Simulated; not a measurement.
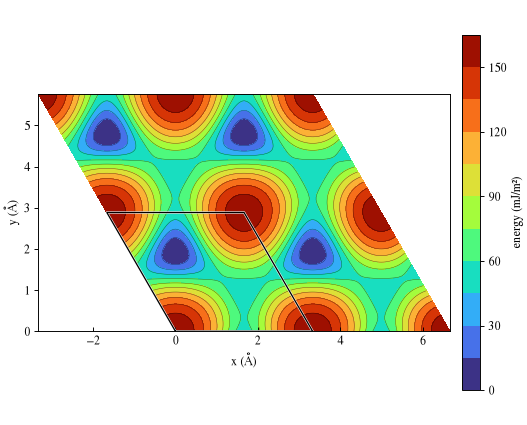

A bilayer of two IrSeS sheets of the 1H type (6 atoms in the cell). The upper layer of a bilayer is slid over the lower one; relaxed at each slide: the heights of all atoms; the origin of the map has Se6 above S2. Places are given modulo a cell vector. The map is drawn in real space over the plane of the slide. Grid: 6 × 6 points; 10 points were computed and 26 follow by symmetry. All energies are given in mJ/m² relative to the lowest grid point. These are results of an electronic-structure code, DFT PBE+D3(BJ), scalar-relativistic, plane waves, PAW, not measurements. Settings: cutoff 420 eV, k-mesh 12×12×1, gaussian smearing 0.1 eV, no spin polarisation.

In the figure: filled contours, the outline of one cell of the 2 × 2 shown. Between grid points the surface is interpolated.

The lowest grid point is at (2/6, 4/6) of the cell vectors. There is a further well near (4/6, 2/6) of the cell vectors (53 mJ/m² above the lowest at that grid point). The highest grid point, (0/6, 0/6) of the cell vectors, lies 161 mJ/m² above the lowest. On the interpolated surface the easiest way out of the lowest well to the well at (4/6, 2/6) of the cell vectors passes a barrier of about 59 mJ/m². Facing atoms of the upper layer at the lowest point: Se above a hollow, the Ir behind them above S; at the highest: Se above S, the Ir behind them above Ir. The relaxed distance between the facing planes is 2.80 Å at the lowest and 3.35 Å at the highest point.

The scan is repeated rigidly (the distance between the facing planes is held at 3.62 Å); all else is set up alike. At a held distance the lowest stacking need not be the one that binds best once the distance relaxes.

What does this change do to the map?

The lowest place stays at (2/6, 4/6) of the cell vectors. The span from the lowest to the highest grid point shrinks from 161 to 30 mJ/m². In the new map: facing atoms of the upper layer at the lowest point: Se above a hollow, the Ir behind them above S; at the highest: Se above S, the Ir behind them above Ir.

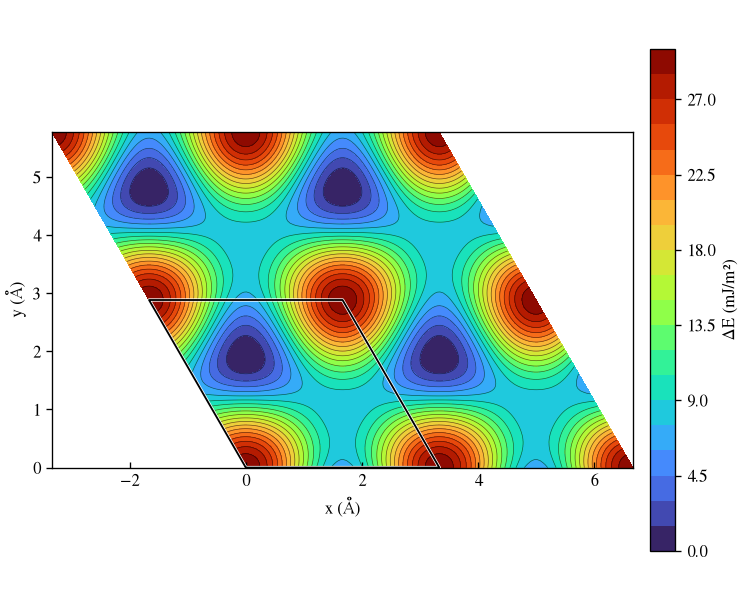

The map after the change, on a colour scale of its own. The picture shows filled contours, the outline of one cell of the 2 × 2 shown. Between grid points the surface is interpolated.

Of two timed runs behind this (inputs of 6 atoms), the shorter took 15 min of wall time and the longer 43 min, on one thread of Arm Neoverse V1 or Intel Xeon at 2.5 GHz (Skylake/Cascade Lake). Launch command: `dft run input.yaml --threads 1 --pin off --max-ram 3072MiB --backend cpu --events-out ev --progress --plain --runs-dir out`. The hosts were shared with other jobs. The program was a development build.
